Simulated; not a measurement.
**H14C32 in a box: levels of theory**

The task, for H14C32 in a box: compare levels of theory; the runs are relaxing the atoms and single point.

Computed with an electronic-structure code (DFT PBE+D3(BJ), scalar-relativistic, plane waves, PAW, and further levels as typed in the inputs, unless a step's input says otherwise).

**1. The system as given**

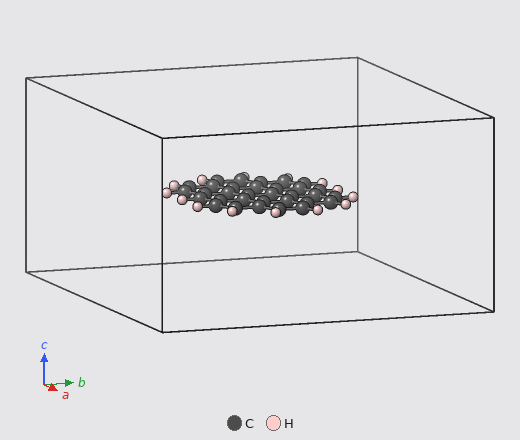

Start, viewed slightly off an axis; carbon dark grey, hydrogen pink.

Structure file:

```
C H
1.0
    21.72782    0.00000    0.00000
     0.00000   19.78084    0.00000
     0.00000    0.00000   11.00000
C H
32 14
Direct
  0.49999 0.53589 0.50000
  0.44339 0.57179 0.50000
  0.38679 0.53589 0.50000
  0.38679 0.46411 0.50000
  0.44339 0.42821 0.50000
  0.49999 0.46411 0.50000
  0.61321 0.53589 0.50000
  0.55661 0.57179 0.50000
  0.55661 0.42821 0.50000
  0.61321 0.46411 0.50000
  0.55660 0.64359 0.50000
  0.50000 0.67949 0.50000
  0.44340 0.64359 0.50000
  0.38678 0.67949 0.50000
  0.33018 0.64359 0.50000
  0.33018 0.57181 0.50000
  0.27357 0.53589 0.50000
  0.27357 0.46411 0.50000
  0.33017 0.42821 0.50000
  0.33018 0.35641 0.50000
  0.38678 0.32051 0.50000
  0.44338 0.35641 0.50000
  0.50000 0.32051 0.50000
  0.55660 0.35641 0.50000
  0.66982 0.64359 0.50000
  0.61322 0.67949 0.50000
  0.66982 0.57181 0.50000
  0.72643 0.53589 0.50000
  0.66983 0.42821 0.50000
  0.72643 0.46411 0.50000
  0.61322 0.32051 0.50000
  0.66982 0.35641 0.50000
  0.50000 0.73459 0.50000
  0.38676 0.73459 0.50000
  0.28674 0.67115 0.50000
  0.23012 0.56343 0.50000
  0.23013 0.43655 0.50000
  0.28675 0.32884 0.50000
  0.38678 0.26541 0.50000
  0.50002 0.26541 0.50000
  0.71326 0.67115 0.50000
  0.61324 0.73459 0.50000
  0.76988 0.56343 0.50000
  0.76987 0.43655 0.50000
  0.61324 0.26541 0.50000
  0.71325 0.32884 0.50000
```

**2. Relaxing the atoms: H14C32 in a box, no spin**

The input, input.yaml:

```yaml
crystal:
  lattice:
    - [21.7278218945, 0.0, 0.0]
    - [0.0, 19.7808449866, 0.0]
    - [0.0, 0.0, 11.0]
  atoms:
    - { symbol: C, position: [0.4999887735, 0.5358933099, 0.5] }
    - { symbol: C, position: [0.4433905522, 0.5717866199, 0.5] }
    - { symbol: C, position: [0.3867923308, 0.5358933099, 0.5] }
    - { symbol: C, position: [0.3867923308, 0.4641066901, 0.5] }
    - { symbol: C, position: [0.4433905522, 0.4282133801, 0.5] }
    - { symbol: C, position: [0.4999887735, 0.4641066901, 0.5] }
    - { symbol: C, position: [0.6132076692, 0.5358933099, 0.5] }
    - { symbol: C, position: [0.5566094478, 0.5717866199, 0.5] }
    - { symbol: C, position: [0.5566094478, 0.4282133801, 0.5] }
    - { symbol: C, position: [0.6132076692, 0.4641066901, 0.5] }
    - { symbol: C, position: [0.5565982214, 0.6435945985, 0.5] }
    - { symbol: C, position: [0.5, 0.6794879084, 0.5] }
    - { symbol: C, position: [0.4434017786, 0.6435945985, 0.5] }
    - { symbol: C, position: [0.3867811043, 0.6794879084, 0.5] }
    - { symbol: C, position: [0.330182883, 0.6435945985, 0.5] }
    - { symbol: C, position: [0.330182883, 0.5718079786, 0.5] }
    - { symbol: C, position: [0.2735734351, 0.5358933099, 0.5] }
    - { symbol: C, position: [0.2735734351, 0.4641066901, 0.5] }
    - { symbol: C, position: [0.3301716565, 0.4282133801, 0.5] }
    - { symbol: C, position: [0.330182883, 0.3564054015, 0.5] }
    - { symbol: C, position: [0.3867811043, 0.3205120916, 0.5] }
    - { symbol: C, position: [0.4433793257, 0.3564054015, 0.5] }
    - { symbol: C, position: [0.5, 0.3205120916, 0.5] }
    - { symbol: C, position: [0.5565982214, 0.3564054015, 0.5] }
    - { symbol: C, position: [0.669817117, 0.6435945985, 0.5] }
    - { symbol: C, position: [0.6132188957, 0.6794879084, 0.5] }
    - { symbol: C, position: [0.669817117, 0.5718079786, 0.5] }
    - { symbol: C, position: [0.7264265649, 0.5358933099, 0.5] }
    - { symbol: C, position: [0.6698283435, 0.4282133801, 0.5] }
    - { symbol: C, position: [0.7264265649, 0.4641066901, 0.5] }
    - { symbol: C, position: [0.6132188957, 0.3205120916, 0.5] }
    - { symbol: C, position: [0.669817117, 0.3564054015, 0.5] }
    - { symbol: H, position: [0.5, 0.7345917223, 0.5] }
    - { symbol: H, position: [0.3867638693, 0.734591719, 0.5] }
    - { symbol: H, position: [0.2867377694, 0.6711465054, 0.5] }
    - { symbol: H, position: [0.2301197066, 0.5634288202, 0.5] }
    - { symbol: H, position: [0.2301283216, 0.4365547831, 0.5] }
    - { symbol: H, position: [0.2867463895, 0.3288371012, 0.5] }
    - { symbol: H, position: [0.3867811043, 0.2654082777, 0.5] }
    - { symbol: H, position: [0.500017235, 0.265408281, 0.5] }
    - { symbol: H, position: [0.7132622306, 0.6711465054, 0.5] }
    - { symbol: H, position: [0.6132361307, 0.734591719, 0.5] }
    - { symbol: H, position: [0.7698802934, 0.5634288202, 0.5] }
    - { symbol: H, position: [0.7698716784, 0.4365547831, 0.5] }
    - { symbol: H, position: [0.6132361307, 0.265408281, 0.5] }
    - { symbol: H, position: [0.7132536105, 0.3288371012, 0.5] }
scf:
  occupations: { method: fixed }
output:
  forces: true
  write_density: true
  write_potential: true
  elf: true
  volumetric_format: npy
hamiltonian:
  xc: pbe
  dispersion: d3bj
kpoints:
  mp_grid: { grid: [1, 1, 1] }
relax:
  f_tol: 0.005
  max_steps: 80
```

Launch:

```
$ dft run input.yaml --threads 8 --pin off --max-ram 14336MiB --backend cpu --events-out ev --progress --plain --runs-dir out
```

The program printed:

```text
Warning: at least one further symmetry operation maps every atom of the structure, as the run holds it, onto an atom to within 3.49e-5 (fractional), and is not used: no operation is sought that the atoms, as the run holds them, miss by more than 2.00e-5, twice crystal.symmetry.tolerance (1.0e-5). The run uses 2 unitary operations. The run imposes no operation that its atoms and lattice do not hold. Figures that only the operations left out would make equal are not made equal, and some can differ by far more than the structure misses those operations by: interpolated phonon frequencies and what the tetrahedron methods give by atom among them (crystal.symmetry.tolerance lists what is known). If the more symmetric structure is meant (of a frozen-density pass: in the run whose state it reads), write the positions to more decimals or symmetrise them. If the atoms are displaced on purpose, the operation is rightly left out
Warning: RAYON_NUM_THREADS=8 ignored (pool sized by the plan → 8); use --threads N
Engine: dft, aarch64-unknown-linux-gnu
Pseudopotentials: kind: paw
Pseudopotential: C, paw, valence charge 4, recommended cutoff 420 eV (normal), C.paw
Pseudopotential: H, paw, valence charge 1, recommended cutoff 420 eV (normal), H.paw
Functional definition: PBE
  parameter kappa = 0.804
  parameter beta = 0.06672455060314922
  exchange = pbe_x(kappa = kappa, mu = beta*pi^2/3)
  correlation = pbe_c(beta = beta)
Crystal: 46 atoms, lattice volume = 4727.741 Å³
Basis set: ecut = 420 eV, 92491 PW (Γ), exchange–correlation on 300×270×150 points (8 copies of the dense FFT grid, shifted against one another)
Bands: 117, of which v1, the nominal top of the filled ones, is band 71 counted from 1 (70 counted from 0)
Symmetry: 2 space group operations
Space group: Pm (ITA 6), of the structure as read, at distance tolerance 1.7e-4 Å
k-points: 1
Non-local potential: C, projectors of the file, l = 0: 2, l = 1: 2, l = 2: 1
Non-local potential: H, projectors of the file, l = 0: 2, l = 1: 1
PAW form: soft (Blöchl's): semilocal exchange-correlation on the pseudo side does not see the compensation charge
PAW one-centre angular grid: C, 110 points (default); XC on 64 Gauss nodes
PAW one-centre angular grid: H, 110 points (default); XC on 64 Gauss nodes
Initial density: superposition of atomic densities (neutral atoms: chi_scale 0, normalization atom), corrected by the library's trained network
Initial wavefunctions: pseudopotential atomic-orbital guess
Functional: x = pbe(κ = 0.804, μ = 0.2195149727645171), c = pbe(β = 0.06672455060314922)
SCF iter   1: F=—  HF=-8254.346979 eV  |F-HF|=—  |Δ(HF+E_count)|=         —  Δρ=1.35e-3  dr2=2.67e-1  ethr=1.77e-3  ⟨swp⟩=4.0  Hψ=389  notcnv=0  defer=44
preconditioner: auto → Resta (q_TF=auto, 1.521 Å⁻¹)  ε∞=1.2  [insulator: Δε(μ)=1.751 eV  Ē_g=14.164 eV  n_scr=290 (ndim 8)  ℏωp=6.3 eV  f_vac=0.859  ε∞_Penn≈1.2  vacuum switching on, ρ_ref=1.5e-2 e/Å³]
SCF iter   2: F=—  HF=-8254.321762 eV  |F-HF|=—  |Δ(HF+E_count)|=   2.52e-2  Δρ=1.12e-3  dr2=1.36e-1  ethr=1.88e-4  ⟨swp⟩=2.0  Hψ=169  notcnv=0  defer=44
SCF iter   3: F=—  HF=-8254.298401 eV  |F-HF|=—  |Δ(HF+E_count)|=   2.34e-2  Δρ=4.72e-4  dr2=1.11e-2  ethr=9.55e-5  ⟨swp⟩=2.0  Hψ=132  notcnv=0  defer=44
SCF iter   4: F=—  HF=-8254.303807 eV  |F-HF|=—  |Δ(HF+E_count)|=   5.41e-3  Δρ=1.72e-4  dr2=1.42e-3  ethr=7.80e-6  ⟨swp⟩=2.0  Hψ=135  notcnv=0  defer=44
SCF iter   5: F=—  HF=-8254.306060 eV  |F-HF|=—  |Δ(HF+E_count)|=   2.25e-3  Δρ=5.45e-5  dr2=1.90e-4  ethr=9.99e-7  ⟨swp⟩=2.0  Hψ=139  notcnv=0  defer=44
SCF iter   6: F=—  HF=-8254.305815 eV  |F-HF|=—  |Δ(HF+E_count)|=   2.46e-4  Δρ=2.13e-5  dr2=2.81e-5  ethr=1.34e-7  ⟨swp⟩=2.0  Hψ=159  notcnv=0  defer=42
SCF iter   7: F=—  HF=-8254.305854 eV  |F-HF|=—  |Δ(HF+E_count)|=   3.95e-5  Δρ=1.02e-5  dr2=7.48e-6  ethr=1.98e-8  ⟨swp⟩=2.0  Hψ=132  notcnv=0  defer=42
SCF iter   8: F=-8254.305864 eV  HF=-8254.305862 eV  |F-HF|=1.52e-6  |Δ(HF+E_count)|=   8.36e-6  Δρ=3.78e-6  dr2=5.51e-7  ethr=4.40e-10  ⟨swp⟩=9.0  Hψ=760  notcnv=0
SCF 1 converged in 8 iterations: F = -8254.305864 eV  dr2 = 5.51e-7
relax step   1: F+E_penalty+E_count = -8254.30586395 eV  Δ(F+E_penalty+E_count) = +0.000e0 eV  max|allowed force component| = 2.098e0 eV/Å  Δτ_max = 0.0000 Å  (8 SCF iters, dr2 threshold 6.25e-7 eV, accepted)
[... 10 lines left out ...]
relax step   2: F+E_penalty+E_count = -8254.64032044 eV  Δ(F+E_penalty+E_count) = -3.345e-1 eV  max|allowed force component| = 9.253e-1 eV/Å  Δτ_max = 0.0201 Å  (5 SCF iters, dr2 threshold 1.00e-4 eV, accepted)
[... 16 lines left out ...]
relax step   4: F+E_penalty+E_count = -8254.70721425 eV  Δ(F+E_penalty+E_count) = -8.054e-4 eV  max|allowed force component| = 1.540e-2 eV/Å  Δτ_max = 0.0035 Å  (6 SCF iters, dr2 threshold 2.02e-7 eV, accepted)
[... 15 lines left out ...]
relax step   6: F+E_penalty+E_count = -8254.70736233 eV  Δ(F+E_penalty+E_count) = -1.011e-5 eV  max|allowed force component| = 1.195e-3 eV/Å  Δτ_max = 0.0006 Å  (4 SCF iters, accepted)
NSCF: frozen V_eff on 1 k-points
[... 1 line left out ...]
WARN: The output density's exchange-correlation potential varies sharply where the density is thin. Do not read a vacuum level from v_tot or v_xc, or from such a field of the output density. On a cell that repeats whose density bears no net charge and no dipole along the vacuum's axis use v_es (v_loc + v_h of the components); under efield.dipole_correction with no amplitude use v_es + v_field, which holds any external_charges[].barrier, or the levels of the report's work_function block, which leave it out; under a non-zero efield.amplitude the vacuum is tilted and has no level; on a cell that repeats and bears such a dipole with no correction it is tilted too, and efield.dipole_correction with no amplitude gives each side of its ramp a level where efield: is served; in a cell that repeats whose density bears a net charge (total_charge, or a fill off its count) it is curved and has none; of a slab under crystal.periodic whose density bears no net charge use v_es, which has a level on each side, short of where the two are joined; of another it falls or rises all the way out and has none; of a slab beside external_charges read slab_vacuum_level instead, which it has where they leave it neutral. The grid or the basis barely resolves most such structure, and the values can differ between equally converged runs; as a rule a tighter scf.convergence.dr2_threshold does not remove it. Where the density itself ripples (under the LDA too) a higher basis.ecutwfc lessens it. The files hold the spikes' plane waves up to the density's cutoff. Files: v_tot_of_output_density and the like, and their columns of v_z.tsv (output.write_potential); v_xc_of_output_density and the like, and their columns of v_comp_z.tsv (output.write_potential_components). Measured: with its Gaussian average of σ = 0.25 Å subtracted twice, the exchange-correlation potential is over 0.1 eV at 320 of the grid points where the equally averaged density (valence and model cores) is under 1e-3 e/Å³, and 0.327 eV at the most among them, at an averaged density of 1.9e-6 e/Å³. The input density's (outcome.potential() and, of a run that writes arrays, v_tot and v_xc) is over 0.1 eV, so measured, at 271 points of its own thin density, 0.353 eV at the most. See output.write_potential in the manual, Limitations
SCF converged after 4 iterations
Free energy (F): -8254.707362 eV
Harris-Foulkes:  -8254.707362 eV  (|F-HF|=2.22e-9)
Internal energy: -8254.707362 eV  (E = F + TS)
E sigma→0 (E₀):  -8254.707362 eV
Fermi energy:    -4.087357 eV
--- Per-component energies (eV) ---
  E_band       = -1679.219501
  E_kinetic    = 3088.694258
  E_local      = -41997.828031  (includes V_loc(G=0)·N_el)
  E_nonlocal   = 899.411401
  E_hartree    = 19306.676603
  E_xc         = -1656.283413
  E_vxc        = -2055.558967  (∫ρ·V_xc dr)
  E_paw        = -3186.781431  (= ΣΔE_a)
  E_vpaw       = -227.269759  (= ΣTr[D̂ρ^β])
  E_aug_tail   = -0.018993  (compensation charges beyond the density's cutoff)
  E_ewald      = 15293.722358
  E_disp       = -2.300114  (pairwise vdW)
  E_smearing   = -0.000000  (= −TS)
  E_closure    = -0.000000  (closes the sum)
  Σ components = -8254.707362   (vs F -8254.707362, Δ=0.00e0)
--- Forces (eV/Å), atoms counted from 1 ---
  atom   1  C     -0.00001918    -0.00101488     0.00000000
  atom   2  C      0.00083893     0.00067982     0.00000000
  atom   3  C     -0.00037298    -0.00060678     0.00000000
  atom   4  C     -0.00036310     0.00057965     0.00000000
  atom   5  C      0.00084256    -0.00069627     0.00000000
  atom   6  C     -0.00001388     0.00100551     0.00000000
  atom   7  C      0.00036178    -0.00059478     0.00000000
  atom   8  C     -0.00081851     0.00069102     0.00000000
  atom   9  C     -0.00081954    -0.00070250     0.00000000
  atom  10  C      0.00036378     0.00057389     0.00000000
  atom  11  C     -0.00042337    -0.00052578     0.00000000
  atom  12  C      0.00000729    -0.00018772     0.00000000
  atom  13  C      0.00041390    -0.00052101     0.00000000
  atom  14  C     -0.00056694     0.00028569     0.00000000
  atom  15  C      0.00045334     0.00068008     0.00000000
  atom  16  C      0.00118524     0.00033156     0.00000000
  atom  17  C     -0.00077866    -0.00076408     0.00000000
  atom  18  C     -0.00077411     0.00076386     0.00000000
  atom  19  C      0.00119523    -0.00032770     0.00000000
  atom  20  C      0.00048657    -0.00067824     0.00000000
  atom  21  C     -0.00054283    -0.00027571     0.00000000
  atom  22  C      0.00041847     0.00049667     0.00000000
  atom  23  C      0.00001245     0.00020993     0.00000000
  atom  24  C     -0.00047083     0.00050582     0.00000000
  atom  25  C     -0.00044689     0.00067385     0.00000000
  atom  26  C      0.00055641     0.00029639     0.00000000
  atom  27  C     -0.00117606     0.00032769     0.00000000
  atom  28  C      0.00077721    -0.00076654     0.00000000
  atom  29  C     -0.00117258    -0.00030957     0.00000000
  atom  30  C      0.00076973     0.00076279     0.00000000
  atom  31  C      0.00054428    -0.00029505     0.00000000
  atom  32  C     -0.00047286    -0.00067259     0.00000000
  atom  33  H      0.00000088    -0.00040741     0.00000000
  atom  34  H     -0.00000676    -0.00028803     0.00000000
  atom  35  H      0.00025148    -0.00011310     0.00000000
  atom  36  H      0.00007505    -0.00012475     0.00000000
  atom  37  H      0.00007830     0.00012923     0.00000000
  atom  38  H      0.00024713     0.00011241     0.00000000
  atom  39  H     -0.00000598     0.00031008     0.00000000
  atom  40  H     -0.00000054     0.00043015     0.00000000
  atom  41  H     -0.00024789    -0.00011199     0.00000000
  atom  42  H      0.00000703    -0.00028630     0.00000000
  atom  43  H     -0.00007578    -0.00012427     0.00000000
  atom  44  H     -0.00007767     0.00012635     0.00000000
  atom  45  H      0.00000167     0.00030549     0.00000000
  atom  46  H     -0.00024103     0.00011354     0.00000000
  max |Σ_I F_I| component: 3.59e-6 eV/Å
--- Band table (eV) ---
[... 1 line left out ...]
--- Relaxed structure (6 steps of the walk, 6 accepted, 0 SCFs on fresh bases) ---
  F+E_penalty+E_count = -8254.70736233 eV   max|allowed force component| = 1.195e-3 eV/Å
  atoms:
    - { symbol: C, position: [0.4999997072702787, 0.5361810083800657, 0.5] }
    - { symbol: C, position: [0.44344824407895445, 0.572029262887553, 0.5] }
    - { symbol: C, position: [0.38668970811718417, 0.5360414592889056, 0.5] }
    - { symbol: C, position: [0.38668983988544536, 0.4639569929486962, 0.5] }
    - { symbol: C, position: [0.4434485365139924, 0.4279694659920612, 0.5] }
    - { symbol: C, position: [0.49999986017841036, 0.46381799998540973, 0.5] }
    - { symbol: C, position: [0.6133096835870853, 0.5360420435051294, 0.5] }
    - { symbol: C, position: [0.556550980617723, 0.5720295545586348, 0.5] }
    - { symbol: C, position: [0.5565513156720453, 0.42796975873149856, 0.5] }
    - { symbol: C, position: [0.6133098521114586, 0.46395758864713943, 0.5] }
    - { symbol: C, position: [0.5563845377288458, 0.644465022126436, 0.5] }
    - { symbol: C, position: [0.49999937395230115, 0.6789136675286598, 0.5] }
    - { symbol: C, position: [0.4436143730723803, 0.6444647209472177, 0.5] }
    - { symbol: C, position: [0.38573058161625906, 0.6789698826956276, 0.5] }
    - { symbol: C, position: [0.3312968317371743, 0.6441945403341891, 0.5] }
    - { symbol: C, position: [0.32987375204463093, 0.5719665917759139, 0.5] }
    - { symbol: C, position: [0.2742000717171023, 0.5349125897384177, 0.5] }
    - { symbol: C, position: [0.27420020082676694, 0.46508524113469707, 0.5] }
    - { symbol: C, position: [0.32987403540954835, 0.42803153110166103, 0.5] }
    - { symbol: C, position: [0.33129740564256205, 0.35580357725865686, 0.5] }
    - { symbol: C, position: [0.3857313058765013, 0.32102849953571017, 0.5] }
    - { symbol: C, position: [0.4436149913556872, 0.35553398490012517, 0.5] }
    - { symbol: C, position: [0.500000179528771, 0.32108531268606116, 0.5] }
    - { symbol: C, position: [0.5563852458955403, 0.35553427084689787, 0.5] }
    - { symbol: C, position: [0.6687020712523319, 0.6441954278473564, 0.5] }
    - { symbol: C, position: [0.6142681787660861, 0.6789704761022438, 0.5] }
    - { symbol: C, position: [0.6701254631839401, 0.5719674903386347, 0.5] }
    - { symbol: C, position: [0.725799308820971, 0.5349137830037028, 0.5] }
    - { symbol: C, position: [0.6701257977369417, 0.42803241207623555, 0.5] }
    - { symbol: C, position: [0.7257994777923761, 0.4650864334968429, 0.5] }
    - { symbol: C, position: [0.6142690470040084, 0.3210291094317019, 0.5] }
    - { symbol: C, position: [0.668702775867793, 0.3558044686763119, 0.5] }
    - { symbol: H, position: [0.4999992450563832, 0.7341227851498657, 0.5] }
    - { symbol: H, position: [0.38585432321525737, 0.7341302421534657, 0.5] }
    - { symbol: H, position: [0.2876213162171265, 0.6714331776755942, 0.5] }
    - { symbol: H, position: [0.23074907728237395, 0.5625723675461852, 0.5] }
    - { symbol: H, position: [0.23074932071463344, 0.4374252351348466, 0.5] }
    - { symbol: H, position: [0.2876220131887886, 0.3285647123137297, 0.5] }
    - { symbol: H, position: [0.3858552776480047, 0.2658681244907734, 0.5] }
    - { symbol: H, position: [0.5000002965481238, 0.2658761776272909, 0.5] }
    - { symbol: H, position: [0.7123774640665482, 0.6714342950163241, 0.5] }
    - { symbol: H, position: [0.6141441946546632, 0.7341308336991547, 0.5] }
    - { symbol: H, position: [0.7692501884994012, 0.5625737802551724, 0.5] }
    - { symbol: H, position: [0.7692504867660552, 0.4374266746703168, 0.5] }
    - { symbol: H, position: [0.6141453486115472, 0.26586873767452285, 0.5] }
    - { symbol: H, position: [0.7123782767699958, 0.32856582528436556, 0.5] }
```

Wall time 30 s (8 threads of Arm Neoverse V2, shared host); peak memory 2.5 GiB.

Relaxation path:

| step | energy from step 1 (eV/cell) | largest force component (eV/Å) |
| --- | --- | --- |
| 1 | 0.0000 | 2.0981 |
| 2 | -0.3345 | 0.9253 |
| 3 | -0.4005 | 0.0568 |
| 4 | -0.4014 | 0.0154 |
| 5 | -0.4015 | 0.0089 |
| 6 | -0.4015 | 0.0012 |

Step 1 is the start.

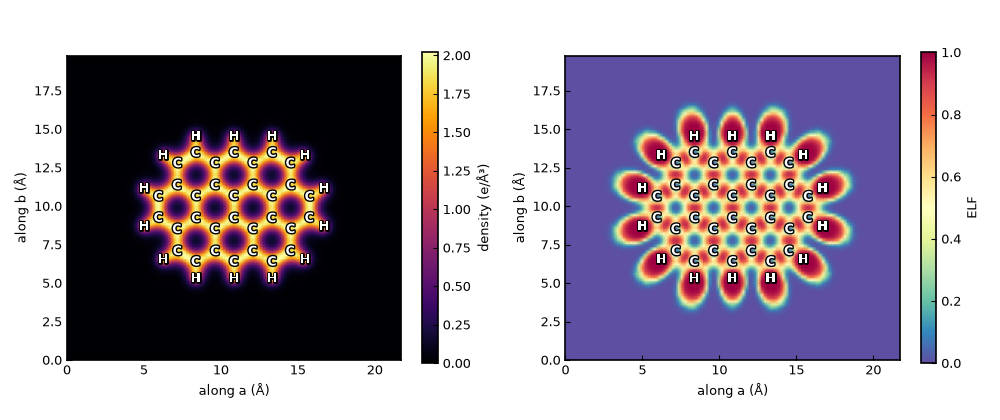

Density (left) and ELF (right) in a lattice plane of the grid's cell (edges 21.73 and 19.78 Å, at 0.500 of the third edge), which holds C and H. Only atoms in the plane are labelled. Both are smooth fields of the valence electrons: close to the nuclei they are not physical.

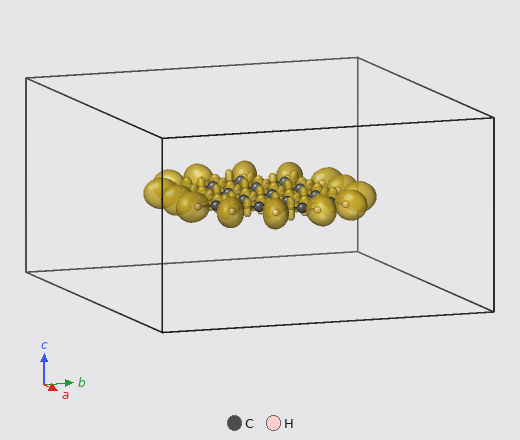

Surface of ELF = 0.85, drawn in one cell.

Maxima of ELF outside the ion cores: 1.00 at H; 0.94 on the C–C line, 0.7 Å from C.

(Continued in part 2 of 2.)
